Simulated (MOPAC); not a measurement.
# Geometry relaxation, with input and output: C₂H₄P (charge −1)

- system: C₂H₄P, charge −1, SMILES C=C[PH-]
- method: PM6, closed shell (MOPAC 23.2.5)

The atoms were displaced at random from an optimised geometry.

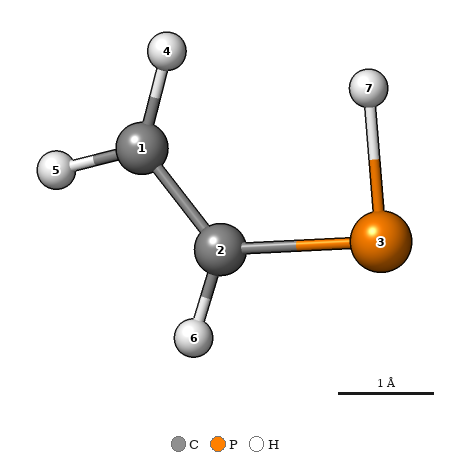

Figure 1. The starting structure (ball-and-stick view, seen at an oblique angle; atoms are numbered from 1 in the order of the input). Bond lengths as drawn: C–C 1.38 Å, C–H 0.98 to 1.08 Å, C–P 1.88 Å and H–P 1.62 Å.

Input file (job.mop)
```
gnorm=0.05 charge=-1 cycles=300 precise singlet ef pm6 aux(precision=6) threads=1
optimise of C2H4P
C=C[PH-]
C     0.000000  0    0.000000  0    0.000000  0   0   0   0
C     1.377133  1    0.000000  0    0.000000  0   1   0   0
P     1.879263  1  126.490540  1    0.000000  0   2   1   0
H     1.076412  1  123.183240  1    1.089720  1   1   2   3
H     1.053816  1  120.510090  1 -176.555630  1   1   4   2
H     0.984235  1  121.890540  1   -7.692690  1   2   1   5
H     1.622250  1   89.832250  1 -175.415170  1   3   2   6
```

Machine: 1 thread of Arm Neoverse N1, 16 GiB of memory available, shared host.

Command:
```bash
mopac job.mop
```

Output
```
MOPAC v23.2.5
PM6 CALCULATION RESULTS

 *  PM6        - The PM6 Hamiltonian to be used
 *  SINGLET    - SPIN STATE DEFINED AS A SINGLET
 *
 *
 *
 *                 CHARGE ON SYSTEM = -1
 *
 *
 *
 *  PRECISE    - TIGHTER CRITERIA TO BE USED
 *  EF         - USE EF ROUTINE FOR MINIMUM SEARCH
 *  THREADS=1  - MULTI-THREADING NOT USED
 *  CYCLES=    - DO A MAXIMUM OF 300 STEPS
 *  GNORM      - EXIT WHEN GRADIENT NORM DROPS BELOW 0.050
 *  AUX        - OUTPUT AUXILIARY INFORMATION
gnorm=0.05 charge=-1 cycles=300 precise singlet ef pm6 aux(precision=6) threads=1
 optimise of C2H4P
 C=C[PH-]
  ATOM    CHEMICAL      BOND LENGTH      BOND ANGLE     TWIST ANGLE
 NUMBER    SYMBOL       (ANGSTROMS)      (DEGREES)       (DEGREES)
   (I)                     NA:I           NB:NA:I       NC:NB:NA:I       NA    NB    NC
     1       C          0.00000000       0.0000000       0.0000000        0     0     0
     2       C          1.37713300  *    0.0000000       0.0000000        1     0     0
     3       P          1.87926300  *  126.4905400  *    0.0000000        2     1     0
     4       H          1.07641200  *  123.1832400  *    1.0897200  *     1     2     3
     5       H          1.05381600  *  120.5100900  * -176.5556300  *     1     4     2
     6       H          0.98423500  *  121.8905400  *   -7.6926900  *     2     1     5
     7       H          1.62225000  *   89.8322500  * -175.4151700  *     3     2     6

          CARTESIAN COORDINATES

    NO.       ATOM           X           Y           Z

     1         C          0.0000      0.0000      0.0000
     2         C          1.3771      0.0000      0.0000
     3         P          2.4947      1.5108      0.0000
     4         H         -0.5891      0.9007     -0.0171
     5         H         -0.4657     -0.9446     -0.0366
     6         H          1.8971     -0.8319      0.0797
     7         H          1.1877      2.4717     -0.0115

           Empirical Formula: C2 H4 P  =     7 atoms

      MOLECULAR POINT GROUP   :   Cs

 SINGLET STATE CALCULATION

      RHF CALCULATION, NO. OF DOUBLY OCCUPIED LEVELS = 9

          Geometry optimization using EF

          DIAGONAL MATRIX USED AS START HESSIAN
```

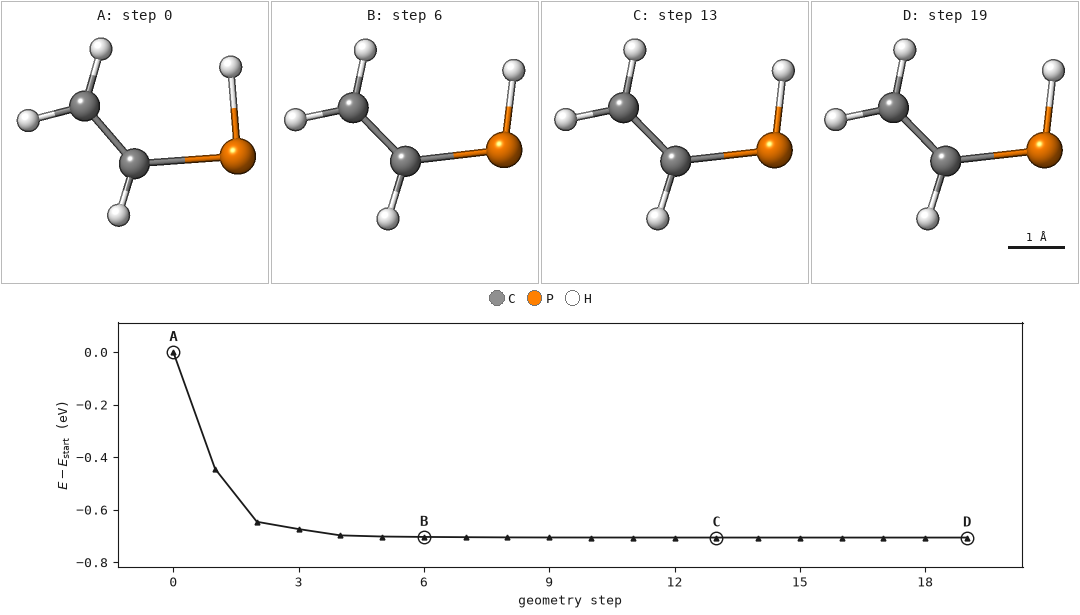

Figure 2. Frames of the relaxation (ball-and-stick view, seen at a tilt) above the curves, on which the letters mark them (steps are counted from 0).

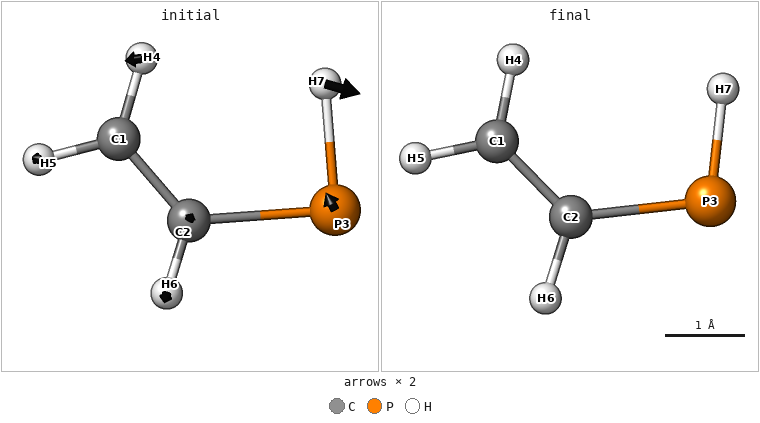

Figure 3. Before (left) and after (right) the relaxation, at one scale (ball-and-stick view, seen at a tilt). The black arrows give the displacements, magnified 2 times. The energy falls by 0.705 eV in 19 geometry steps. H7 moves most after the best rigid fit: 0.24 Å. By element the largest moves are H 0.24 Å, P 0.13 Å, C 0.06 Å. Among the contacts that change: P3–H7 1.622 → 1.452 Å, C2–H6 0.984 → 1.097 Å, C2–P3 1.879 → 1.800 Å, C1–C2 1.377 → 1.353 Å. Among the angles that change: C2–P3–H7 89.8° → 103.1°, H4–C1–H5 120.5° → 113.1°, C2–C1–H5 116.2° → 122.5°. (Atoms are counted from 1 in the order of the input.)

```
 CYCLE:     1 TIME:   0.008 TIME LEFT:  2.00D  GRAD.:   113.551 HEAT:  33.05892
 CYCLE:     2 TIME:   0.004 TIME LEFT:  2.00D  GRAD.:    61.155 HEAT:  22.81596
 CYCLE:     3 TIME:   0.004 TIME LEFT:  2.00D  GRAD.:    27.639 HEAT:  18.17662
 CYCLE:     4 TIME:   0.004 TIME LEFT:  2.00D  GRAD.:    15.195 HEAT:  17.53585
 CYCLE:     5 TIME:   0.004 TIME LEFT:  2.00D  GRAD.:     7.290 HEAT:  16.98352
 CYCLE:     6 TIME:   0.004 TIME LEFT:  2.00D  GRAD.:     4.517 HEAT:  16.88134
 CYCLE:     7 TIME:   0.004 TIME LEFT:  2.00D  GRAD.:     2.664 HEAT:  16.84615
 CYCLE:     8 TIME:   0.004 TIME LEFT:  2.00D  GRAD.:     2.291 HEAT:  16.82381
 CYCLE:     9 TIME:   0.004 TIME LEFT:  2.00D  GRAD.:     2.117 HEAT:  16.80591
 CYCLE:    10 TIME:   0.004 TIME LEFT:  2.00D  GRAD.:     1.303 HEAT:  16.79805
 CYCLE:    11 TIME:   0.008 TIME LEFT:  2.00D  GRAD.:     0.674 HEAT:  16.79531
 CYCLE:    12 TIME:   0.004 TIME LEFT:  2.00D  GRAD.:     0.577 HEAT:  16.79395
 CYCLE:    13 TIME:   0.004 TIME LEFT:  2.00D  GRAD.:     0.635 HEAT:  16.79277
 CYCLE:    14 TIME:   0.000 TIME LEFT:  2.00D  GRAD.:     0.495 HEAT:  16.79197
 CYCLE:    15 TIME:   0.004 TIME LEFT:  2.00D  GRAD.:     0.227 HEAT:  16.79153
 CYCLE:    16 TIME:   0.004 TIME LEFT:  2.00D  GRAD.:     0.143 HEAT:  16.79144
 CYCLE:    17 TIME:   0.004 TIME LEFT:  2.00D  GRAD.:     0.138 HEAT:  16.79137
 CYCLE:    18 TIME:   0.004 TIME LEFT:  2.00D  GRAD.:     0.081 HEAT:  16.79135
 CYCLE:    19 TIME:   0.004 TIME LEFT:  2.00D  GRAD.:     0.056 HEAT:  16.79132
 CYCLE:    20 TIME:   0.004 TIME LEFT:  2.00D  GRAD.:     0.029 HEAT:  16.79132

     GRADIENT =  0.02917 IS LESS THAN CUTOFF =  0.05000

 -------------------------------------------------------------------------------
 gnorm=0.05 charge=-1 cycles=300 precise singlet ef pm6 aux(precision=6) threads=1
 optimise of C2H4P
 C=C[PH-]

     GEOMETRY OPTIMISED USING EIGENVECTOR FOLLOWING (EF).
     SCF FIELD WAS ACHIEVED

                              PM6 CALCULATION

          FINAL HEAT OF FORMATION =         16.79132 KCAL/MOL =      70.25487 KJ/MOL

          COSMO AREA              =         97.88 SQUARE ANGSTROMS
          COSMO VOLUME            =         81.59 CUBIC ANGSTROMS

          GRADIENT NORM           =          0.02917          =       0.01102 PER ATOM
          IONIZATION POTENTIAL    =          1.473550 EV
          HOMO LUMO ENERGIES (EV) =         -1.474  6.605
          NO. OF FILLED LEVELS    =          9
          MOLECULAR WEIGHT        =         59.0274         POINT GROUP:  Cs

          MOLECULAR DIMENSIONS (Angstroms)

            Atom       Atom       Distance
            H     7    H     5     4.04710
            H     6    H     4     3.07707
            P     3    H     4     0.00025

          SCF CALCULATIONS        =         21

          WALL-CLOCK TIME         =      0.098 SECONDS
          COMPUTATION TIME        =      0.063 SECONDS

  ATOM    CHEMICAL      BOND LENGTH      BOND ANGLE     TWIST ANGLE
 NUMBER    SYMBOL       (ANGSTROMS)      (DEGREES)       (DEGREES)
   (I)                     NA:I           NB:NA:I       NC:NB:NA:I       NA    NB    NC
     1       C          0.00000000       0.0000000       0.0000000        0     0     0
     2       C          1.35263020  *    0.0000000       0.0000000        1     0     0
     3       P          1.80041095  *  127.7509851  *    0.0000000        2     1     0
     4       H          1.06913799  *  124.4381903  *    0.0187704  *     1     2     3
     5       H          1.06914560  *  113.1061697  * -179.9956476  *     1     4     2
     6       H          1.09678789  *  118.2736576  *    0.0084165  *     2     1     5
     7       H          1.45155200  *  103.1281740  *  179.9960550  *     3     2     6

                             CARTESIAN COORDINATES

   1    C        0.000000000     0.000000000     0.000000000
   2    C        1.352630196     0.000000000     0.000000000
   3    P        2.454897368     1.423547217     0.000000000
   4    H       -0.604615554     0.881757333    -0.000288868
   5    H       -0.573753209    -0.902152713     0.000220849
   6    H        1.872160360    -0.965935860     0.000094572
   7    H        1.539028969     2.549685852    -0.000230732

           Empirical Formula: C2 H4 P  =     7 atoms

      MOLECULAR POINT GROUP   :   Cs

                  EIGENVALUES
 -21.16799 -15.55616 -12.77604  -9.74920  -8.79945  -6.35766  -5.60908  -3.92661
  -1.47355   6.60470   9.74461  10.43478  11.00124  11.42893  11.74439  12.21168
 151.51715 151.75268 151.89617 152.01092 152.37219

              NET ATOMIC CHARGES AND DIPOLE CONTRIBUTIONS

  ATOM NO.   TYPE          CHARGE      No. of ELECS.   s-Pop       p-Pop       d-Pop
    1          C          -0.640800        4.6408     1.08800     3.55280
    2          C          -0.088347        4.0883     1.12324     2.96511
    3          P          -0.590997        5.5910     1.72191     3.85566     0.01343
    4          H           0.129458        0.8705     0.87054
    5          H           0.110628        0.8894     0.88937
    6          H           0.093439        0.9066     0.90656
    7          H          -0.013381        1.0134     1.01338
 DIPOLE           X         Y         Z       TOTAL
 POINT-CHG.     0.210    -0.853    -0.000     0.879
 HYBRID        -1.983    -0.162    -0.000     1.990
 SUM           -1.773    -1.015    -0.000     2.043

          ATOMIC ORBITAL ELECTRON POPULATIONS

     Atom    s        px        py        pz      x^2-y^2     xz        z^2       yz        xy
    1  C   1.08800   1.04479   1.12261   1.38540
    2  C   1.12324   0.99203   1.08342   0.88966
    3  P   1.72191   1.24403   0.88822   1.72340   0.00324   0.00070   0.00240   0.00084   0.00625
    4  H   0.87054
    5  H   0.88937
    6  H   0.90656
    7  H   1.01338

 *                    *
 * JOB ENDED NORMALLY *
 *                    *

 TOTAL JOB TIME:             0.11 SECONDS

 == MOPAC DONE ==
```

Trajectory as extended XYZ (Å, eV, eV/Å), 20 frames, from step=0 to step=19
```
7
Properties=species:S:1:pos:R:3 step=0 energy=1.43357
C     0.0000    0.0000    0.0000
C     1.3771    0.0000    0.0000
P     2.4947    1.5108    0.0000
H    -0.5891    0.9007   -0.0171
H    -0.4657   -0.9446   -0.0366
H     1.8971   -0.8319    0.0797
H     1.1877    2.4717   -0.0115
7
Properties=species:S:1:pos:R:3 step=1 energy=0.98939
C     0.0000    0.0000    0.0000
C     1.3456    0.0000    0.0000
P     2.4234    1.5118    0.0000
H    -0.5712    0.9034   -0.0093
H    -0.5087   -0.9327   -0.0527
H     1.8898   -0.9006    0.0518
H     1.2047    2.4661    0.0351
7
Properties=species:S:1:pos:R:3 step=2 energy=0.78821
C     0.0000    0.0000    0.0000
C     1.3582    0.0000    0.0000
P     2.4107    1.4856    0.0000
H    -0.5581    0.9095   -0.0052
H    -0.5706   -0.9106   -0.0569
H     1.9234   -0.9659    0.0224
H     1.3621    2.4642    0.0621
7
Properties=species:S:1:pos:R:3 step=3 energy=0.76043
C     0.0000    0.0000    0.0000
C     1.3496    0.0000    0.0000
P     2.4120    1.4716    0.0000
H    -0.5655    0.9065   -0.0085
H    -0.5660   -0.9081   -0.0466
H     1.9037   -0.9560    0.0295
H     1.3854    2.4887    0.0440
7
Properties=species:S:1:pos:R:3 step=4 energy=0.73647
C     0.0000    0.0000    0.0000
C     1.3509    0.0000    0.0000
P     2.4331    1.4429    0.0000
H    -0.5803    0.9001   -0.0128
H    -0.5668   -0.9020   -0.0293
H     1.8866   -0.9495    0.0331
H     1.4757    2.5365    0.0184
7
Properties=species:S:1:pos:R:3 step=5 energy=0.73204
C     0.0000    0.0000    0.0000
C     1.3527    0.0000    0.0000
P     2.4428    1.4319    0.0000
H    -0.5873    0.8954   -0.0129
H    -0.5707   -0.9000   -0.0237
H     1.8811   -0.9551    0.0272
H     1.5221    2.5538    0.0141
7
Properties=species:S:1:pos:R:3 step=6 energy=0.73052
C     0.0000    0.0000    0.0000
C     1.3540    0.0000    0.0000
P     2.4499    1.4273    0.0000
H    -0.5925    0.8910   -0.0122
H    -0.5726   -0.9007   -0.0206
H     1.8782   -0.9610    0.0206
H     1.5435    2.5604    0.0134
7
Properties=species:S:1:pos:R:3 step=7 energy=0.72955
C     0.0000    0.0000    0.0000
C     1.3538    0.0000    0.0000
P     2.4551    1.4237    0.0000
H    -0.5977    0.8864   -0.0112
H    -0.5733   -0.9021   -0.0166
H     1.8747   -0.9659    0.0146
H     1.5535    2.5607    0.0112
7
Properties=species:S:1:pos:R:3 step=8 energy=0.72877
C     0.0000    0.0000    0.0000
C     1.3531    0.0000    0.0000
P     2.4597    1.4203    0.0000
H    -0.6034    0.8817   -0.0100
H    -0.5731   -0.9037   -0.0107
H     1.8710   -0.9693    0.0090
H     1.5559    2.5563    0.0061
7
Properties=species:S:1:pos:R:3 step=9 energy=0.72843
C     0.0000    0.0000    0.0000
C     1.3525    0.0000    0.0000
P     2.4607    1.4190    0.0000
H    -0.6063    0.8797   -0.0091
H    -0.5729   -0.9039   -0.0062
H     1.8692   -0.9695    0.0066
H     1.5514    2.5508    0.0014
7
Properties=species:S:1:pos:R:3 step=10 energy=0.72831
C     0.0000    0.0000    0.0000
C     1.3524    0.0000    0.0000
P     2.4596    1.4195    0.0000
H    -0.6068    0.8798   -0.0081
H    -0.5731   -0.9031   -0.0040
H     1.8691   -0.9683    0.0058
H     1.5462    2.5479   -0.0008
7
Properties=species:S:1:pos:R:3 step=11 energy=0.72825
C     0.0000    0.0000    0.0000
C     1.3525    0.0000    0.0000
P     2.4578    1.4207    0.0000
H    -0.6064    0.8805   -0.0071
H    -0.5736   -0.9022   -0.0026
H     1.8696   -0.9672    0.0052
H     1.5422    2.5471   -0.0018
7
Properties=species:S:1:pos:R:3 step=12 energy=0.72820
C     0.0000    0.0000    0.0000
C     1.3526    0.0000    0.0000
P     2.4556    1.4225    0.0000
H    -0.6057    0.8813   -0.0055
H    -0.5744   -0.9013   -0.0012
H     1.8707   -0.9662    0.0038
H     1.5384    2.5475   -0.0023
7
Properties=species:S:1:pos:R:3 step=13 energy=0.72817
C     0.0000    0.0000    0.0000
C     1.3527    0.0000    0.0000
P     2.4540    1.4240    0.0000
H    -0.6051    0.8818   -0.0037
H    -0.5748   -0.9011   -0.0002
H     1.8717   -0.9657    0.0021
H     1.5365    2.5487   -0.0019
7
Properties=species:S:1:pos:R:3 step=14 energy=0.72815
C     0.0000    0.0000    0.0000
C     1.3526    0.0000    0.0000
P     2.4534    1.4248    0.0000
H    -0.6048    0.8817   -0.0017
H    -0.5746   -0.9016    0.0006
H     1.8728   -0.9655    0.0002
H     1.5367    2.5503   -0.0012
7
Properties=species:S:1:pos:R:3 step=15 energy=0.72815
C     0.0000    0.0000    0.0000
C     1.3526    0.0000    0.0000
P     2.4539    1.4244    0.0000
H    -0.6050    0.8816   -0.0018
H    -0.5743   -0.9019    0.0005
H     1.8726   -0.9657    0.0004
H     1.5374    2.5501   -0.0011
7
Properties=species:S:1:pos:R:3 step=16 energy=0.72814
C     0.0000    0.0000    0.0000
C     1.3525    0.0000    0.0000
P     2.4550    1.4235    0.0000
H    -0.6050    0.8813   -0.0011
H    -0.5734   -0.9025    0.0001
H     1.8725   -0.9658    0.0003
H     1.5391    2.5497   -0.0005
7
Properties=species:S:1:pos:R:3 step=17 energy=0.72814
C     0.0000    0.0000    0.0000
C     1.3526    0.0000    0.0000
P     2.4548    1.4236    0.0000
H    -0.6049    0.8815   -0.0011
H    -0.5736   -0.9024    0.0003
H     1.8724   -0.9658    0.0003
H     1.5388    2.5497   -0.0006
7
Properties=species:S:1:pos:R:3 step=18 energy=0.72814
C     0.0000    0.0000    0.0000
C     1.3526    0.0000    0.0000
P     2.4547    1.4237    0.0000
H    -0.6046    0.8818   -0.0004
H    -0.5738   -0.9021    0.0002
H     1.8722   -0.9659    0.0001
H     1.5388    2.5497   -0.0003
7
Properties=species:S:1:pos:R:3 step=19 energy=0.72814
C     0.0000    0.0000    0.0000
C     1.3526    0.0000    0.0000
P     2.4549    1.4235    0.0000
H    -0.6046    0.8818   -0.0003
H    -0.5738   -0.9022    0.0002
H     1.8722   -0.9659    0.0001
H     1.5390    2.5497   -0.0002
```

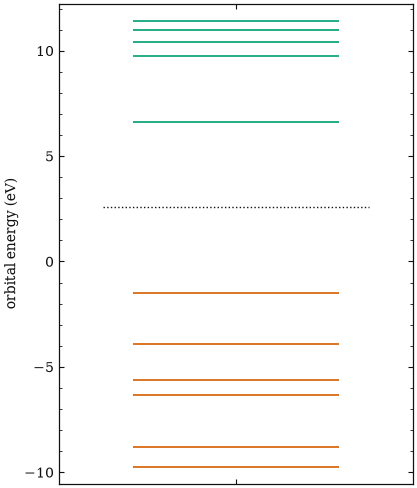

Figure 4. Orbital energies near the frontier; the dotted line parts filled from empty levels, and levels within 0.02 eV of each other stand side by side. Highest filled −1.47 eV, lowest empty 6.60 eV, 8.07 eV apart.

Key numbers

- outcome: converged
- heat of formation: 16.79 kcal/mol
- basis functions: 21
- HOMO: −1.47 eV
- LUMO: 6.61 eV
- peak memory: 0.12 GiB

Notes

MOPAC's energies along a path are heats of formation.
